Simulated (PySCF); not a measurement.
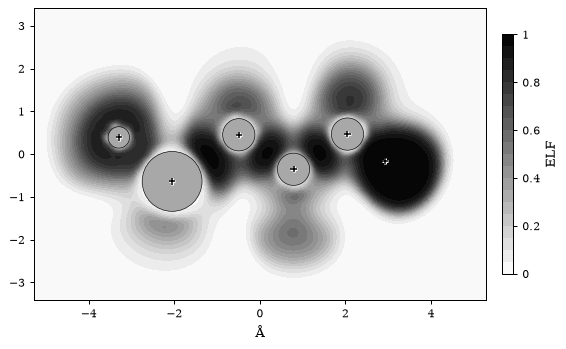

The electron localisation function on a plane through atoms (crosses mark nuclei in the plane; grey discs cover the cores).

The calculation used PySCF, PBE0/def2-SVPD, SCF density, gas phase.

Candidates:
A. C₃H₈F₂Si
B. C₄H₆Cl₄N₂Sn (SMILES CC#[N]->[Sn]([Cl])([Cl])([Cl])([Cl])<-[N]#CC)

Which system is this?

Candidate A: C₃H₈F₂Si on the plane of atoms C4, Si5 and F6, which holds C, Si, F and H. C–C (1.52 Å): the ELF peaks at about 0.95 between the atoms (a covalent bond). Si–F (1.61 Å): the ELF peaks at about 0.85 in the valence shell of F, 0.6 Å from its nucleus, and is about 0.45 at the midpoint.

Timing: of two timed runs behind this (TDDFT PBE0/def2-SVPD; inputs of 14 to 17 atoms), the shorter needed 43 s of wall time and the longer 3.5 min, on one thread of Intel Xeon at 2.7 GHz. The hosts were shared, so the times are rough.
